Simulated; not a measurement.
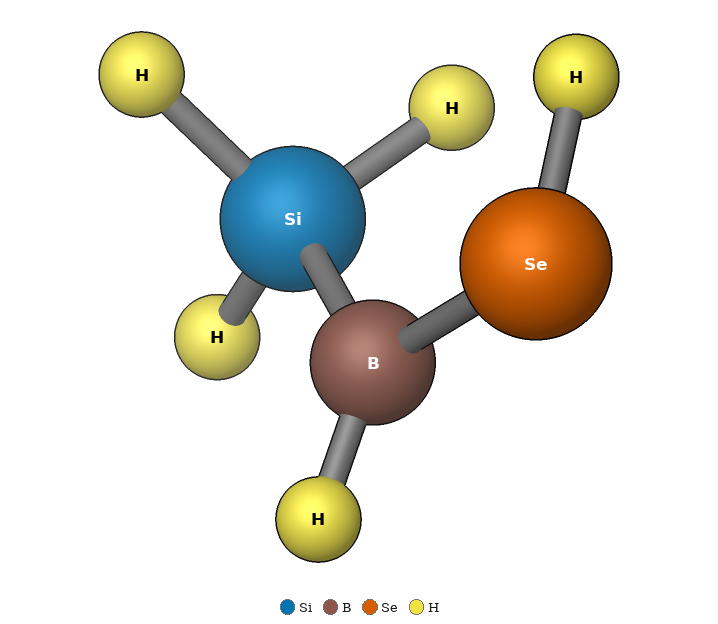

Geometry: atoms displaced at random (about 0.015 Å) from a stationary point of GFN2-xTB. Program: an electronic-structure code.

At this fixed geometry, give dipole (D) at these levels: B97M-V/def2-TZVPP; PBE-D4/def2-TZVPP; PBE0-D4/def2-TZVPP; RHF-CCSD(T) (frozen core)/def2-TZVPP; r2SCAN-D4/def2-TZVPP; ωB97M-V/def2-TZVPP; ωB97X-V/def2-TZVPP.

```csv
level,dipole (D)
B97M-V/def2-TZVPP,0.91
PBE-D4/def2-TZVPP,0.88
PBE0-D4/def2-TZVPP,0.72
RHF-CCSD(T) (frozen core)/def2-TZVPP,0.75
r2SCAN-D4/def2-TZVPP,0.73
ωB97M-V/def2-TZVPP,0.66
ωB97X-V/def2-TZVPP,0.57
```

Timing: 7 timed runs behind this (inputs of 8 atoms) took 1.6 s to 3.7 min of wall time each (median 6 s), on 4 threads (processor not recorded). The program was a development build.
